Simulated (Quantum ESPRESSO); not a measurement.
# Electron bands of Ti₂CO₂

A single layer of Ti₂CO₂ with a hexagonal cell, 4.4 Å from its lowest to its highest nuclei; a = 3.029 Å in the plane. The bands below were calculated in Quantum ESPRESSO with the PBE functional (a plane-wave cutoff of 1034 eV). Dots are the computed points. Zero is the top of the valence band.

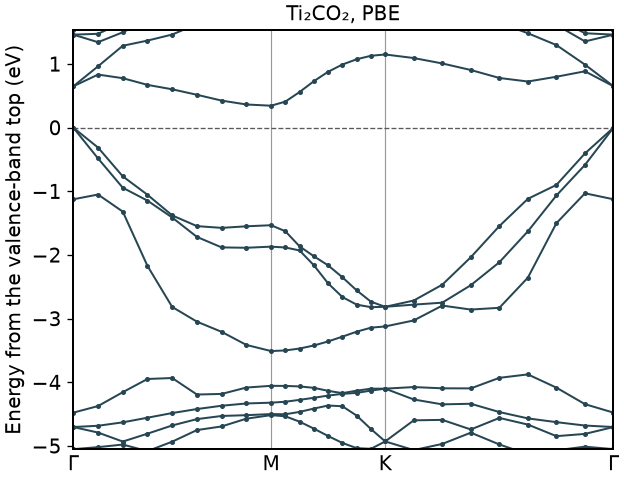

Along this path the valence-band top lies at Γ and the conduction-band bottom at M. That makes an indirect gap of 0.34 eV. Vertical transitions start at 0.65 eV, at Γ. The top valence bands (3 of them) reach down to −3.5 eV. Gaps from PBE tend to fall short of measured ones, often by a third or more.

```
point  highest filled (eV)  lowest empty (eV)  difference (eV)
    Γ                 0.00               0.65             0.65
    M                −1.53               0.34             1.88
    K                −2.81               1.15             3.96
```

Measured cost of this study's runs, whether or not they are used above (Quantum ESPRESSO's pw.x, PBE, Ti2CO2, 5 atoms, cutoff 76 Ry), all on 16 MPI ranks of Arm Neoverse V1, shared host:

| run | k-mesh | wall time |
| --- | --- | --- |
| SCF | 12×12×1 | 15 s |
| bands at fixed density | – | 4.8 s |

Each time is that of one step. Some steps read the files of earlier runs, which need not all be listed here.

[This study's Quantum ESPRESSO runs used version 7.5.]
